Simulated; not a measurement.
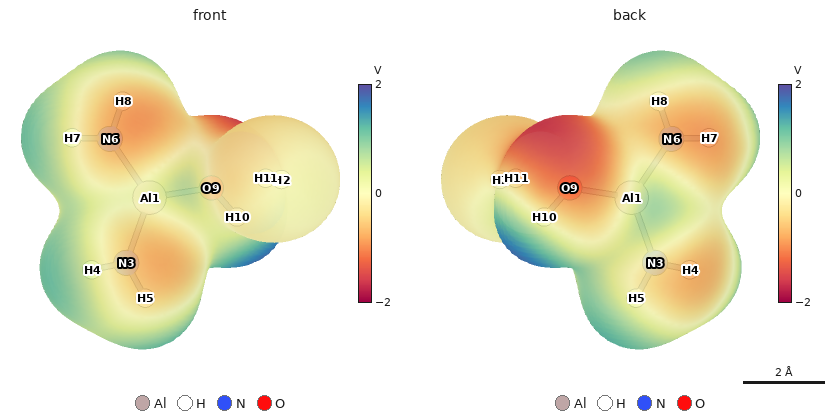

*AlH₅N₂O···H₂. The molecular electrostatic potential painted on the density surface at 0.001 e/bohr³, seen from the front and from behind; the colour scale runs from red (negative) to blue (positive).*

All numbers below come from RKS B3LYP-D4/6-31G* in the program.

Input file:

```
crystal:
  periodic: [false, false, false]
  atoms:
    - { symbol: Al, position_ang: [0.009908, 0.714182, -0.408794] }
    - { symbol: H, position_ang: [-0.053283, -0.15102, 2.216629] }
    - { symbol: "N", position_ang: [1.559413, -0.001516, -0.914601] }
    - { symbol: H, position_ang: [1.63011, -0.883746, -1.407517] }
    - { symbol: H, position_ang: [2.478471, 0.304017, -0.624429] }
    - { symbol: "N", position_ang: [-1.534028, 0.050528, -0.976729] }
    - { symbol: H, position_ang: [-1.621269, -0.803081, -1.511049] }
    - { symbol: H, position_ang: [-2.450755, 0.407062, -0.746713] }
    - { symbol: O, position_ang: [-0.039186, 2.163814, 0.577617] }
    - { symbol: H, position_ang: [0.764489, 2.623471, 0.846451] }
    - { symbol: H, position_ang: [-0.111669, 0.544288, 2.086836] }
basis:
  gaussian: { orbitals: "6-31G*" }
hamiltonian:
  xc: b3lyp
  dispersion: d4
relax:
  f_tol: 0.03
  max_steps: 50
output:
  orbitals: {}
```

Run with:

```sh
dft run input.yaml --threads 1 --pin off --max-ram 2048MiB --backend cpu --events-out ev --progress --plain --runs-dir out
```

The fields are those of the run's last geometry, not of the input's.

Where is the surface potential most negative and most positive?

Answer. The most negative region (about −1.6 V) lies over O9, the most positive (about +1.7 V) over H10. O9 is a likely acceptor of a hydrogen bond.

The B3LYP-D4/6-31G* relaxation behind this (11 atoms in its input) took 42 s on one thread of Arm Neoverse V2, with a peak memory of 0.15 GiB. The host was shared, and the program was a development build.
